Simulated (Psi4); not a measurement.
# C2H4I2 (1,2-diiodoethane) at HSE06/def2-SVP (core potential)

What is the vertical ionisation energy of C2H4I2 (1,2-diiodoethane) at HSE06/def2-SVP (core potential)? 

The results are computed with Psi4 1.11.

2 further runs of the same task are left out: 2 set aside as unsound or not needed. Runs told in other sessions of the task aren't counted.

## (1) Starting point

C2H4I2 has 8 atoms, charge 0, and is taken as a singlet. SMILES: `ICCI`. The shape is that of a PBE0-D4/def2-TZVP optimisation. This is one conformer, not always the lowest.

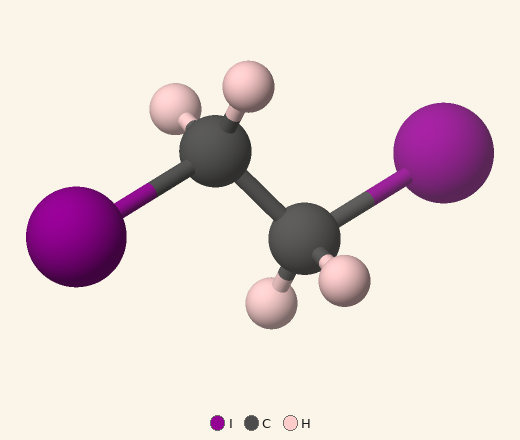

Viewed from a chosen angle; iodine purple, carbon dark grey, hydrogen pink.

## (2) A single-point energy at HSE06/def2-SVP (core potential)

Input file job.json:

```json
{
 "schema_name": "qcschema_input",
 "schema_version": 1,
 "molecule": {
  "schema_name": "qcschema_molecule",
  "schema_version": 2,
  "symbols": ["I", "C", "C", "I", "H", "H", "H", "H"],
  "geometry": [-2.71330656, 3.24212752, -2.12042389, 0.46303959, 1.04868462, -0.82613157, -0.46303959, -1.0487791, 0.82599929, 2.71338215, -3.24152281, 2.12123647, 1.39760365, 0.37263509, -2.52516543, 1.67932402, 2.37049135, 0.16914939, -1.39807608, -0.37271068, 2.52474969, -1.67890828, -2.37088819, -0.16943284],
  "molecular_charge": 0,
  "molecular_multiplicity": 1,
  "fix_symmetry": "c1"
 },
 "driver": "energy",
 "model": {
  "method": "hse06",
  "basis": "def2-SVP"
 },
 "keywords": {
  "puream": true,
  "e_convergence": 1e-09,
  "d_convergence": 1e-08,
  "scf_type": "pk",
  "dft_radial_points": 99,
  "dft_spherical_points": 590
 }
}
```

Launch:

```bash
$ psi4 --qcschema job.json -n 1 --memory 2200MB
```

stdout:

```text
[...]
    !!!  WARNING: ECP capability is in beta. Please check occupations closely.  !!!
[...]
  Running in c1 symmetry.
[...]
  Nuclear repulsion =  260.779775368910578
[...]
  Multiplicity = 1
[...]
  Nalpha       = 33
  Nbeta        = 33
[...]
    Number of basis functions: 100
[...]
   @RKS iter   1:  -673.57202702662255   -5.37534e+00   7.39333e-03 ADIIS/DIIS
[...]
   @RKS iter  11:  -673.89453094028704   -5.85260e-10   2.30409e-09 DIIS
[...]
    Orbital Energies [Eh]
    ---------------------
    Doubly Occupied:
       1A    -10.287503     2A    -10.287361     3A     -6.886681
       4A     -6.886680     5A     -4.904191     6A     -4.904190
       7A     -4.889407     8A     -4.889407     9A     -4.888934
      10A     -4.888933    11A     -1.930567    12A     -1.930566
      13A     -1.925984    14A     -1.925981    15A     -1.925550
      16A     -1.925549    17A     -1.912853    18A     -1.912853
      19A     -1.912849    20A     -1.912848    21A     -0.827463
      22A     -0.726494    23A     -0.662452    24A     -0.617580
      25A     -0.501761    26A     -0.439372    27A     -0.413572
      28A     -0.401613    29A     -0.328826    30A     -0.262874
      31A     -0.262640    32A     -0.260315    33A     -0.256917
[...]
  @RKS Final Energy:  -673.89453094028704
   => Energetics <=
    Nuclear Repulsion Energy =            260.7797753689105775
    One-Electron Energy =               -1660.2391421304328105
    Two-Electron Energy =                 769.7718980711468930
    DFT Exchange-Correlation Energy =     -44.2070622499117150
    Empirical Dispersion Energy =           0.0000000000000000
    VV10 Nonlocal Energy =                  0.0000000000000000
    Total Energy =                       -673.8945309402870407
[...]
 Multipole Moments:
 ------------------------------------------------------------------------------------
     Multipole            Electronic (a.u.)      Nuclear  (a.u.)        Total (a.u.)
 ------------------------------------------------------------------------------------
 L = 1.  Multiply by 2.5417464519 to convert [e a0] to [Debye]
 Dipole X            :          0.0003949           -0.0003999           -0.0000051
 Dipole Y            :          0.0034182           -0.0035153           -0.0000970
 Dipole Z            :          0.0046681           -0.0047898           -0.0001217
 Magnitude           :                                                    0.0001557
[...]
```

The result, in JSON:

```text
{
 "driver": "energy",
 "model": {
  "method": "hse06",
  "basis": "def2-SVP"
 },
 "success": true,
 "return_result": -673.894530940287,
 "properties": {
  "calcinfo_nbasis": 100,
  "calcinfo_nmo": 100,
  "calcinfo_nalpha": 33,
  "calcinfo_nbeta": 33,
  "calcinfo_natom": 8,
  "nuclear_repulsion_energy": 260.7797753689106,
  "return_energy": -673.894530940287,
  "scf_one_electron_energy": -1660.2391421304328,
  "scf_two_electron_energy": 769.7718980711469,
  "scf_xc_energy": -44.207062249911715,
  "scf_dipole_moment": [-5.079355442916267e-06, -9.70159928210812e-05, -0.00012172117926714798],
  "scf_total_energy": -673.894530940287,
  "scf_iterations": 11
 }
}
```

It took 39 s on 1 thread of Intel Xeon Platinum 8488C (Sapphire Rapids), shared host; peak memory 1 GiB.

## (3) The doublet cation: energy and forces at UHSE06/def2-SVP (core potential)

Input file calc.py:

```python
import psi4

psi4.set_memory('2200 MB')
psi4.set_num_threads(1)
psi4.set_output_file('output.dat', False)

m = psi4.geometry("""
1 2
I     -2.71330656     3.24212752    -2.12042389
C      0.46303959     1.04868462    -0.82613157
C     -0.46303959    -1.04877910     0.82599929
I      2.71338215    -3.24152281     2.12123647
H      1.39760365     0.37263509    -2.52516543
H      1.67932402     2.37049135     0.16914939
H     -1.39807608    -0.37271068     2.52474969
H     -1.67890828    -2.37088819    -0.16943284
units bohr
symmetry c1
""")

options = {'reference': 'uks', 'puream': True, 'e_convergence': 1e-09, 'd_convergence': 1e-08, 'scf_type': 'pk', 'dft_radial_points': 99, 'dft_spherical_points': 590, 'maxiter': 100}
psi4.set_options(options)

e = psi4.gradient("hse06/def2-SVP")
print('gradient / Eh bohr^-1')
print(e.np.round(6))
```

Launch:

```bash
$ python calc.py
```

output.dat:

```text
[...]
    !!!  WARNING: ECP capability is in beta. Please check occupations closely.  !!!
[...]
  Running in c1 symmetry.
[...]
  Nuclear repulsion =  260.779775368910578
[...]
  Multiplicity = 2
[...]
  Nalpha       = 33
  Nbeta        = 32
[...]
    Number of basis functions: 100
[...]
   @UKS iter   1:  -673.33212068387274   -5.13543e+00   6.36059e-03 DIIS/ADIIS
[...]
   @UKS iter  25:  -673.55508290474086   -4.89990e-10   2.57090e-09 DIIS
[...]
   @S^2 Observed:                7.517468718E-01
[...]
  @UKS Final Energy:  -673.55508290474086
   => Energetics <=
    Nuclear Repulsion Energy =            260.7797753689105775
    One-Electron Energy =               -1646.5639920992693988
    Two-Electron Energy =                 756.1922311391607536
    DFT Exchange-Correlation Energy =     -43.9630973135427823
    Empirical Dispersion Energy =           0.0000000000000000
    VV10 Nonlocal Energy =                  0.0000000000000000
    Total Energy =                       -673.5550829047408570
  UHF NO Occupations:
  HONO-2 :   31  A 1.9998066
  HONO-1 :   32  A 1.9997000
[...]
 Multipole Moments:
 ------------------------------------------------------------------------------------
     Multipole            Electronic (a.u.)      Nuclear  (a.u.)        Total (a.u.)
 ------------------------------------------------------------------------------------
 L = 1.  Multiply by 2.5417464519 to convert [e a0] to [Debye]
 Dipole X            :          0.0003843           -0.0003999           -0.0000157
 Dipole Y            :          0.0033877           -0.0035153           -0.0001276
 Dipole Z            :          0.0046122           -0.0047898           -0.0001776
 Magnitude           :                                                    0.0002192
[...]
  -Total Gradient:
     Atom            X                  Y                   Z
    ------   -----------------  -----------------  -----------------
       1        0.001056501523    -0.001177415941     0.000762300582
       2        0.004486172292     0.002595810556    -0.002387428468
       3       -0.004482666915    -0.002590773492     0.002396534953
       4       -0.001056452178     0.001178740011    -0.000763519399
       5       -0.004522873213     0.000717403854     0.008453389685
       6       -0.005665499412    -0.007377943443    -0.002456784920
       7        0.004525804068    -0.000716968143    -0.008459211690
       8        0.005660457459     0.007370989916     0.002453412198
[...]
```

The script printed:

```text
gradient / Eh bohr^-1
[[ 0.001057 -0.001177  0.000762]
 [ 0.004486  0.002596 -0.002387]
 [-0.004483 -0.002591  0.002397]
 [-0.001056  0.001179 -0.000764]
 [-0.004523  0.000717  0.008453]
 [-0.005665 -0.007378 -0.002457]
 [ 0.004526 -0.000717 -0.008459]
 [ 0.00566   0.007371  0.002453]]
```

Run time: 1.9 min. Hardware: 1 thread of Intel Xeon Platinum 8488C (Sapphire Rapids), shared host; peak memory 1 GiB.

## (4) Outcome

Level: HSE06/def2-SVP (core potential).

| quantity | value |
| --- | --- |
| singlet C2H4I2: total energy | -673.89453 Eh |
| singlet C2H4I2: dipole moment | 0.00 D |
| singlet C2H4I2: HOMO energy | -6.99 eV |
| singlet C2H4I2: LUMO energy | -1.75 eV |
| singlet C2H4I2: HOMO–LUMO gap | 5.24 eV |
| doublet cation: total energy | -673.55508 Eh |
| doublet cation: HOMO energy (highest over α and β) | -11.75 eV |
| doublet cation: LUMO energy (lowest over α and β) | -11.48 eV |
| doublet cation: ⟨S²⟩ | 0.752 |
| doublet cation: largest force on an atom | 0.495 eV/Å |
| vertical ionisation energy (to the doublet cation) | 9.237 eV |

The vertical ionisation energy comes to 9.24 eV (891 kJ/mol). −ε(HOMO) before ionisation, 6.99 eV, is 2.25 eV below this ionisation energy.
